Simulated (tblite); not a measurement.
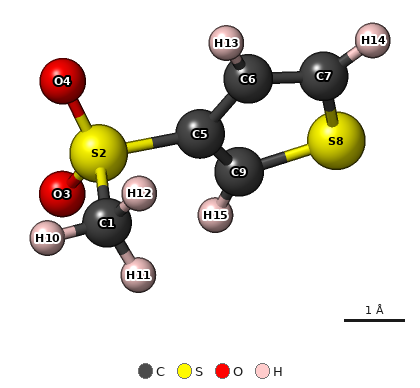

Fig. 1: The input geometry (ball-and-stick view, seen at a tilt; atoms are numbered from 1 in the order of the input).

## Nudged elastic band of C₅H₆O₂S₂

System: C₅H₆O₂S₂, SMILES CS(=O)(=O)c1ccsc1.
Method: GFN2-xTB climbing-image nudged elastic band, gas phase (tblite 0.8.0).

It belongs to a series of runs on one base structure; here: H on C replaced by SO2CH3.

## The input
```
{"job": {"kind": "neb", "xc": "GFN2-xTB", "basis": "xTB", "atoms": [8, 4, 1, 0], "turn": 120}, "charge": 0, "multiplicity": 1}
C     -2.105984     0.665176     0.278313
S     -1.224925    -0.786507    -0.367070
O     -1.591572    -1.931565     0.418464
O     -1.413069    -0.840210    -1.789628
C      0.479593    -0.392756    -0.027960
C      1.262573     0.454370    -0.843756
C      2.516523     0.613958    -0.350937
S      2.754616    -0.269665     1.107591
C      1.146069    -0.859221     1.058149
H     -3.164648     0.510493     0.111164
H     -1.894090     0.740907     1.336850
H     -1.759990     1.538555    -0.258939
H      0.894726     0.892723    -1.752380
H      3.322489     1.194498    -0.753137
H      0.773274    -1.522766     1.811365
```

The first line tells a small driver script what to run in tblite; the rest is the geometry in Å.

Run as:
```bash
OMP_NUM_THREADS=1 python <driver script> task.json out
```

## The program's output
```
image   E - E0 / eV
  0       0.0000
  1       0.0099
  2       0.0419
  3       0.0719
  4       0.0822
  5       0.0721
  6       0.0428
  7       0.0109
  8      -0.0001
```

## Key numbers

| quantity | value |
| --- | --- |
| outcome | converged |
| forward barrier | 0.082 eV |
| hardware | 1 CPU thread, shared host |
| wall time | 7.3 s |
| peak memory | 0.19 GiB |

Hardware: one thread of Arm Neoverse N1. The machine was shared with other jobs.
